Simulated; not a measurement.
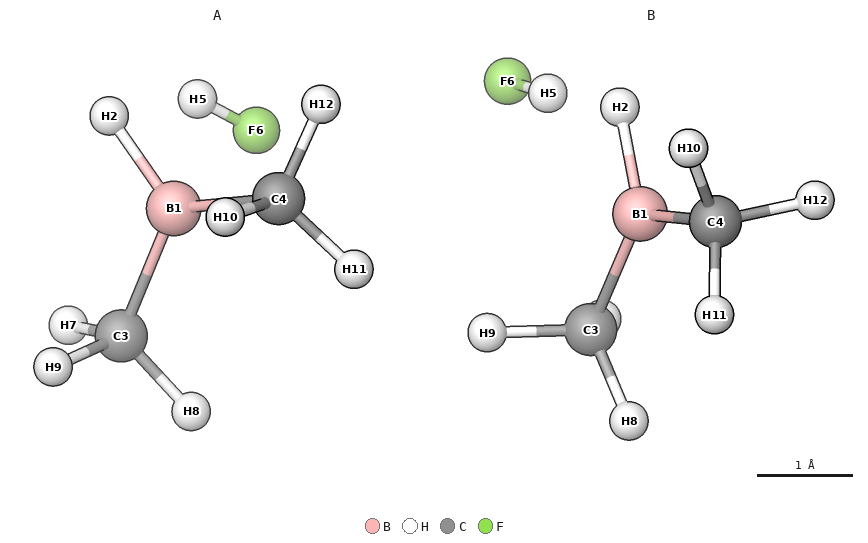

Two geometries of C2H8BF (started from a transition state, displaced along its imaginary mode), drawn at one scale. One is the start of a relaxation, the other its converged end. The picture is a ball-and-stick view, seen from a free direction.

Level of theory: RKS PBE0-D4/def2-TZVP. (force threshold 0.005 eV/Å; at most 200 steps)

> Which geometry has the lower energy?

Structure B is the relaxed one. The largest move after the best rigid fit is that of F6, 2.20 Å. Largest moves by element: F 2.20 Å, H 1.32 Å, C 0.48 Å, B 0.39 Å. Some distances before and after: B1–F6 1.958 → 3.315 Å, B1–H5 1.700 → 2.442 Å, H5–F6 0.774 → 0.930 Å, B1–H2 1.199 → 1.216 Å. Bond angles that change, for instance: B1–C4–H10 102.8° → 113.4°, B1–C4–H12 114.5° → 105.9°, B1–C3–H9 102.8° → 106.2°. Among other motions, groups turn about B1–C4 by about 50°. After 100 accepted moves (117 points after the start) the energy has fallen by 35.2 kcal/mol. Largest force component: 13 eV/Å at the start, 0.0037 eV/Å at the end. The line search rejected the trial steps at points 11, 15, 27, 29, 31, 44, 52, 54 and more of the run, counted from 0. The forces were under the threshold at step 42 (counted from 0), but the run went on from there. The run took of the order of 7 core-minutes on a shared host.
